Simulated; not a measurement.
## H on Cu(111): change of the work function

How does H on the fcc site change the work function of Cu(111) as the layer fills?

Main program and level: unnamed code; plane-wave DFT, PBE, built-in PAW.

### Step 1. Set-up

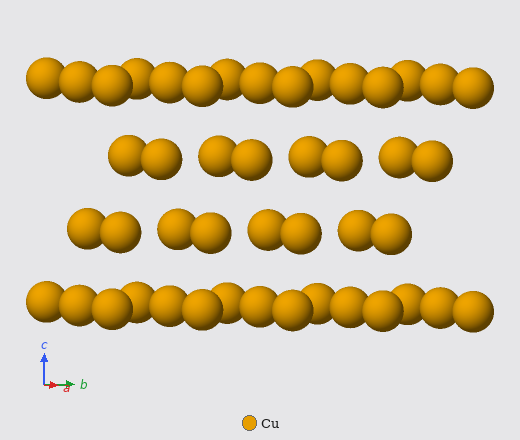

The starting structure, seen from the side, with the c axis up (copper orange). 2×4×1 cells are drawn. Some periodic images of atoms are drawn too.

The cell holds 4 atoms: 4 Cu. Its edges and angles: a = 2.553 Å, b = 2.553 Å, c = 24.253 Å, α = 90.0°, β = 90.0°, γ = 60.0°. Vacuum lies along c.

### Step 2. The clean slab

The bare slab comes first, as the zero from which every change is counted. The two lowest layers are held at bulk places and the upper ones relax. The dipole correction removes the false field that a one-sided slab makes across the periodic vacuum, so each face gets a flat vacuum level of its own.

File input.yaml:

```yaml
crystal:
  lattice:
    - [2.5526554801, 0.0, 0.0]
    - [1.27632774, 2.2106644929, 0.0]
    - [0.0, 0.0, 24.2527034153]
  atoms:
    - { symbol: Cu, position: [0.0, 0.0, 0.3710926508] }
    - { symbol: Cu, position: [0.3333333333, 0.3333333333, 0.4570308836] }
    - { symbol: Cu, position: [0.6666666667, 0.6666666667, 0.5429691164] }
    - { symbol: Cu, position: [0.0, 0.0, 0.6289073492] }
kpoints:
  mp_grid: { grid: [12, 12, 1] }
hamiltonian:
  xc: pbe
scf:
  occupations: { method: fermi_dirac, width: 0.1 }
  convergence: { dr2_threshold: 1.0e-08 }
efield:
  axis: 3
  dipole_correction: true
  ramp_position: 0.97
  ramp_width: 0.06
relax:
  f_tol: 0.02
  max_steps: 60
  constraints: [{ sites: [0, 1] }]
output:
  write_potential: true
  write_density: true
  volumetric_format: npy
```

Command:

```sh
$ dft run input.yaml --threads 4 --pin off --max-ram 6144MiB --backend cpu --events-out ev --progress --plain --runs-dir out
```

Numbers of over 12 decimals in the logs are rounded to 6 here.

Output:

```text
Engine: dft, aarch64-unknown-linux-gnu
Pseudopotentials: kind: paw
Pseudopotential: Cu, paw, valence charge 19, recommended cutoff 420 eV (normal), Cu.paw
Functional definition: PBE
  parameter kappa = 0.804
  parameter beta = 0.066725
  exchange = pbe_x(kappa = kappa, mu = beta*pi^2/3)
  correlation = pbe_c(beta = beta)
Crystal: 4 atoms, lattice volume = 136.860 Å³
Basis set: ecut = 420 eV, 2739 PW (Γ), exchange–correlation on 36×36×360 points (8 copies of the dense FFT grid, shifted against one another)
Bands: 46, of which v1, the nominal top of the filled ones, is band 38 counted from 1 (37 counted from 0)
Symmetry: 6 space group operations
k-points: 19 of 144 (time reversal used)
Non-local potential: Cu, projectors of the file, l = 0: 3, l = 1: 2, l = 2: 3, l = 3: 1
PAW form: soft (Blöchl's): semilocal exchange-correlation on the pseudo side does not see the compensation charge
PAW one-centre angular grid: Cu, 590 points (default); XC on 64 Gauss nodes
Initial density: superposition of atomic densities (neutral atoms: chi_scale 0, normalization atom), corrected by the library's trained network
Initial wavefunctions: pseudopotential atomic-orbital guess
Functional: x = pbe(κ = 0.804, μ = 0.219515), c = pbe(β = 0.066725)
SCF iter   1: F=—  HF=-26499.782585 eV  |F-HF|=—  |Δ(HF+E_count)|=         —  Δρ=1.47e-3  dr2=6.66e-3  ethr=1.77e-3  p=0.000 e·Å  D=5.28e-14 V/Å  ΔV_dip=-0.00 eV  dr2_dipole=2.84e-8  V_vac-E_F(+/−)=4.73/4.73 eV  ⟨swp⟩=8.5  Hψ=3842  notcnv=0  defer=14
efield: sawtooth ramp at fractional position 0.9700 (set: `efield.ramp_position`, or a place that a band, a saddle search or an elastic batch's reference lends), width 0.0600; the density the first Hamiltonian is built on has a dipole p = 0.000 e·Å; the dipole correction subtracts the counter field D = 5.28e-14 V/Å, which shifts the + side's vacuum level by -0.00 eV against the − side's; the planar-averaged density in the ramp window peaks in size at 4.1e-5 e/Å³
preconditioner: auto → LDOS  [insulator: Δε(μ)=0.354 eV  Ē_g=8.430 eV  σ=0.100 eV  W_gap=0.62  n_scr=18 (ndim 8)  ℏωp=21.1 eV  f_vac=0.614  D(μ)=1.13/eV (n_scr^D=8)  ε∞_Penn≈7.2  β→1.0]
SCF iter   2: F=—  HF=-26499.789734 eV  |F-HF|=—  |Δ(HF+E_count)|=   7.15e-3  Δρ=2.64e-3  dr2=1.12e-2  ethr=8.77e-6  p=0.000 e·Å  D=7.48e-6 V/Å  ΔV_dip=-0.00 eV  dr2_dipole=6.76e-8  V_vac-E_F(+/−)=4.82/4.82 eV  ⟨swp⟩=2.9  Hψ=2151  notcnv=0  defer=27
SCF iter   3: F=—  HF=-26499.788157 eV  |F-HF|=—  |Δ(HF+E_count)|=   1.58e-3  Δρ=2.15e-3  dr2=3.58e-3  ethr=8.77e-6  p=-0.000 e·Å  D=-6.61e-6 V/Å  ΔV_dip=0.00 eV  dr2_dipole=3.88e-9  V_vac-E_F(+/−)=4.78/4.78 eV  ⟨swp⟩=2.1  Hψ=1535  notcnv=0  defer=27
SCF iter   4: F=—  HF=-26499.787339 eV  |F-HF|=—  |Δ(HF+E_count)|=   8.18e-4  Δρ=2.43e-4  dr2=1.31e-4  ethr=4.72e-6  p=-0.000 e·Å  D=-1.37e-6 V/Å  ΔV_dip=0.00 eV  dr2_dipole=1.46e-9  V_vac-E_F(+/−)=4.77/4.77 eV  ⟨swp⟩=2.0  Hψ=1282  notcnv=0  defer=27
SCF iter   5: F=—  HF=-26499.787325 eV  |F-HF|=—  |Δ(HF+E_count)|=   1.44e-5  Δρ=1.75e-4  dr2=3.18e-5  ethr=1.73e-7  p=-0.000 e·Å  D=-7.33e-8 V/Å  ΔV_dip=0.00 eV  dr2_dipole=8.30e-13  V_vac-E_F(+/−)=4.78/4.78 eV  ⟨swp⟩=2.1  Hψ=1339  notcnv=0  defer=27
SCF iter   6: F=—  HF=-26499.787338 eV  |F-HF|=—  |Δ(HF+E_count)|=   1.32e-5  Δρ=1.60e-4  dr2=2.49e-5  ethr=4.18e-8  p=0.000 e·Å  D=1.04e-7 V/Å  ΔV_dip=-0.00 eV  dr2_dipole=1.87e-12  V_vac-E_F(+/−)=4.78/4.78 eV  ⟨swp⟩=2.3  Hψ=1426  notcnv=0  defer=27
SCF iter   7: F=—  HF=-26499.787336 eV  |F-HF|=—  |Δ(HF+E_count)|=   1.60e-6  Δρ=5.82e-5  dr2=3.29e-6  ethr=3.27e-8  p=0.000 e·Å  D=4.69e-8 V/Å  ΔV_dip=-0.00 eV  dr2_dipole=3.96e-12  V_vac-E_F(+/−)=4.78/4.78 eV  ⟨swp⟩=2.3  Hψ=1131  notcnv=0  defer=27
SCF iter   8: F=—  HF=-26499.787328 eV  |F-HF|=—  |Δ(HF+E_count)|=   7.87e-6  Δρ=1.25e-5  dr2=1.97e-7  ethr=4.33e-9  p=-0.000 e·Å  D=-1.05e-8 V/Å  ΔV_dip=0.00 eV  dr2_dipole=2.53e-13  V_vac-E_F(+/−)=4.78/4.78 eV  ⟨swp⟩=2.1  Hψ=1227  notcnv=0  defer=27
SCF iter   9: F=-26499.787329 eV  HF=-26499.787329 eV  |F-HF|=4.33e-9  |Δ(HF+E_count)|=   1.91e-7  Δρ=2.15e-6  dr2=4.92e-9  ethr=1.32e-11  p=0.000 e·Å  D=1.18e-7 V/Å  ΔV_dip=-0.00 eV  dr2_dipole=2.32e-12  V_vac-E_F(+/−)=4.79/4.79 eV  ⟨swp⟩=8.4  Hψ=6816  notcnv=0
SCF 1 converged in 9 iterations: F = -26499.787329 eV  dr2 = 4.92e-9
  greatest PAW one-centre occupation: 1.000 electrons in one spin orbital (limit 2), on the Cu atom at site 3 (counted from 0), in its partial waves of l = 0
relax step   1: F+E_penalty+E_count = -26499.78732861 eV  Δ(F+E_penalty+E_count) = +0.000e0 eV  max|allowed force component| = 1.263e-2 eV/Å  Δτ_max = 0.0000 Å  (9 SCF iters, accepted)
NSCF: frozen V_eff on 19 k-points
the band table was solved once a step of the walk had ended and its energy, with any forces and stress, was formed, with the checks that follow a solve (4565 applications of the Hamiltonian). They found nothing against the state; the energy, forces and stress were not computed again (output.eigenvalues in the input reference)
WARN: The input density's exchange-correlation potential varies sharply where the density is thin. Do not read a vacuum level from v_tot or v_xc, or from such a field of the output density. On a cell that repeats whose density bears no net charge and no dipole along the vacuum's axis use v_es (v_loc + v_h of the components); under efield.dipole_correction with no amplitude use v_es + v_field, which holds any external [...]
SCF converged after 9 iterations
Free energy (F): -26499.787329 eV
Harris-Foulkes:  -26499.787329 eV  (|F-HF|=4.33e-9)
Internal energy: -26499.748950 eV  (E = F + TS)
E sigma→0 (E₀):  -26499.768139 eV
Entropy (-TS):   -0.038378 eV (-9.595 meV/atom)
Fermi energy:    2.702448 eV
Dipole field:    D = -0.000002 V/Å  (p = -0.000002 e·Å, saw-weighted, corrected)
Work function:   Φ+ = 4.7859 eV   Φ− = 4.7858 eV
Levels:          The Fermi level and band energies are counted from a zero that moves with the ramp; work functions are not
--- Per-component energies (eV) ---
  E_band       = -2495.104486
  E_kinetic    = 1198.592196
  E_local      = -181627.940614  (includes V_loc(G=0)·N_el)
  E_nonlocal   = 1563.718189
  E_hartree    = 89322.477505
  E_xc         = -355.976173
  E_vxc        = -459.154347  (∫ρ·V_xc dr)
  E_paw        = -6655.772123  (= ΣΔE_a)
  E_vpaw       = -1815.295434  (= ΣTr[D̂ρ^β])
  E_aug_tail   = 0.001085  (compensation charges beyond the density's cutoff)
  E_efield     = 0.000000  (sawtooth field / dipole correction)
  E_vefield    = 0.000000  (∫n·V_field dr)
  E_ewald      = 70055.150985
  E_smearing   = -0.038378  (= −TS)
  E_closure    = -0.000000  (closes the sum)
  Σ components = -26499.787329   (vs F -26499.787329, Δ=0.00e0)
--- Forces (eV/Å), atoms counted from 1 ---
  atom   1  Cu     0.00000000     0.00000000     0.01262881
  atom   2  Cu     0.00000000     0.00000000     0.00864269
  atom   3  Cu    -0.00000000     0.00000000    -0.00864295
  atom   4  Cu     0.00000000    -0.00000000    -0.01263010
  max |Σ_I F_I| component: 1.56e-6 eV/Å
--- Band table (eV; the first three rows and the last of 19) ---
  k-point 0: bands = [... 34 lower, 0.7015, 0.9883, 0.9883, 1.1278, 1.1278, 1.4792, 2.4508, 6.9317, ... 4 higher]
  k-point 1: bands = [... 34 lower, 0.7069, 0.7722, 0.9591, 0.9858, 1.1309, 1.9111, 3.0010, 7.1104, ... 4 higher]
  k-point 2: bands = [... 34 lower, 0.6428, 0.7099, 0.9780, 1.1384, 1.2113, 2.6414, 4.1277, 7.6456, ... 4 higher]
  k-point 18: bands = [... 34 lower, 1.0442, 1.0505, 6.1270, 6.3749, 6.3749, 7.1516, 7.1516, 7.9011, ... 4 higher]
--- Relaxed structure (1 steps of the walk, 1 accepted, 0 SCFs on fresh bases) ---
  F+E_penalty+E_count = -26499.78732861 eV   max|allowed force component| = 1.263e-2 eV/Å
  atoms:
    - { symbol: Cu, position: [0.0, 0.0, 0.3710926508] }
    - { symbol: Cu, position: [0.333333, 0.333333, 0.4570308836] }
    - { symbol: Cu, position: [0.666667, 0.666667, 0.5429691164] }
    - { symbol: Cu, position: [0.0, 0.0, 0.6289073492] }
```

Elapsed: 3.5 s, on 4 threads of Arm Neoverse V2, shared host; peak memory 0.47 GiB; 13 s of CPU time.

No atom moved by 0.005 Å in the relaxation.

Numbers from this step:

```yaml
energy_at_zero_smearing: -26499.7681 eV
work_function_upper_face: 4.786 eV
dipole_along_the_normal: -1.78e-6 e·Å
```

Running mean over 2.084 Å of the planar mean; the ramp of the sawtooth is left out. Table of electron's electrostatic potential energy less the Fermi level by z:

```tsv
z (Å)	electron's electrostatic potential energy less the Fermi level (eV)
3	4.79
4	4.79
5	4.78
6	4.73
7	4.11
8	-2.75
9	-8.54
10	-8.78
11	-8.83
12	-8.81
13	-8.82
14	-8.79
15	-8.69
16	-5.25
17	3.41
18	4.68
19	4.78
20	4.79
21	4.79
```

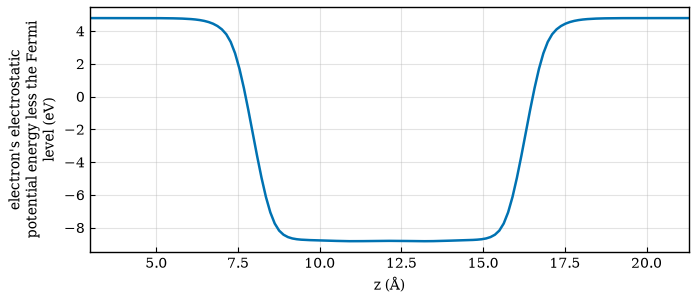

Electron's electrostatic potential energy less the Fermi level, plotted against z.

The work function of the upper face is 4.79 eV.

(Continued in part 2 of 3.)

[Logs are printed without paths, hosts, clocks, repeated set-up lines and the standing remarks that a program may print on its own settings, such as how far it seeks lower states.]

[Hosts, paths, dates, database ids (printed as entryN), source tags and the programs' standing remarks are cut or masked in the printed files.]

[Maps of the electrostatic potential energy from the program leave out the sawtooth potential of an applied field or a dipole correction, so their vacuum need not be flat; planar profiles and work functions include it.]
